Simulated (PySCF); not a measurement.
## Electronic structure of C2H5F3O3Si2 in real space

Input

```
{"job": {"kind": "nmr", "xc": "PBE0", "basis": "pcSseg-1"}, "charge": 0, "multiplicity": 1}
F      3.249760    -1.081684    -0.042038
C      1.998738    -0.918318     0.425612
F      1.465495    -2.164146     0.466500
O      1.311998    -0.115247    -0.414237
C      0.348865     0.731032     0.197751
O     -0.481235    -0.014464     1.040356
Si    -1.863675    -0.575323     0.391732
F     -3.023390    -0.188164     1.410615
O     -1.991198     0.365241    -0.941553
Si    -0.740869     1.353548    -1.282906
H      2.052945    -0.547171     1.464411
H      0.866599     1.462357     0.831041
H     -1.890189    -1.965496     0.041343
H     -0.139800     0.935786    -2.531745
H     -1.168457     2.730039    -1.078793
```

Run with:

```sh
OMP_NUM_THREADS=1 python probes_run.py task.json out
```

Geometry: GFN2-xTB.

All numbers below come from PBE0/pcSseg-1, SCF density, gas phase, non-relativistic in PySCF.

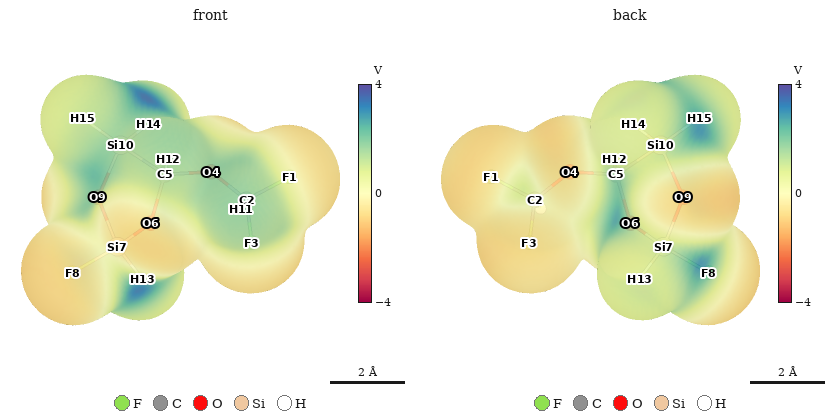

Figure 1. The electrostatic potential painted on the density surface at 0.004 e/bohr³, seen from the front and from behind; red is negative and blue positive.

> Where is the surface potential most negative and most positive?

The most negative region (about −1.0 V) lies over O9, the most positive (about +3.2 V) over Si7 and Si10. O9 is a likely acceptor of a hydrogen bond.

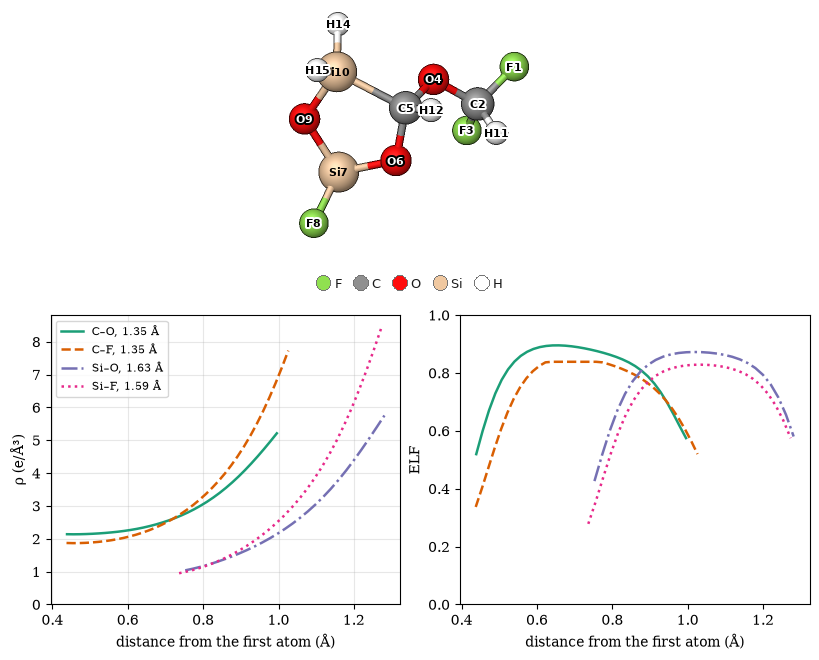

Figure 2. Total electron density and electron localisation function along straight lines between neighbouring atoms. The curves leave out the atomic cores. The structure is drawn too.

> Compare the contacts.

C–O (1.35 Å): ρ is about 2.4 e/Å³ halfway, with its minimum of 2.1 e/Å³ about 0.5 Å from C; the ELF peaks at about 0.90 between the atoms (a shared but strongly polarised pair).
C–F (1.35 Å): ρ at the midpoint is about 2.3 e/Å³, with its minimum of 1.9 e/Å³ about 0.5 Å from C; the ELF peaks at about 0.85 between the atoms (a shared but strongly polarised pair).
Si–O (1.63 Å): ρ at the midpoint is about 1.2 e/Å³; the ELF peaks at about 0.85 between the atoms (a short, strongly polar bond).
Si–F (1.59 Å): ρ at the midpoint is about 1.1 e/Å³; the ELF peaks at about 0.85 in the valence shell of F, 0.6 Å from its nucleus, and is about 0.50 at the midpoint.

Cost: the PBE0/pcSseg-1 NMR shielding run behind this (15 atoms in its input) took 92 s on one thread of Arm Neoverse N1, with a peak memory of 0.93 GiB. The host was shared with other jobs.
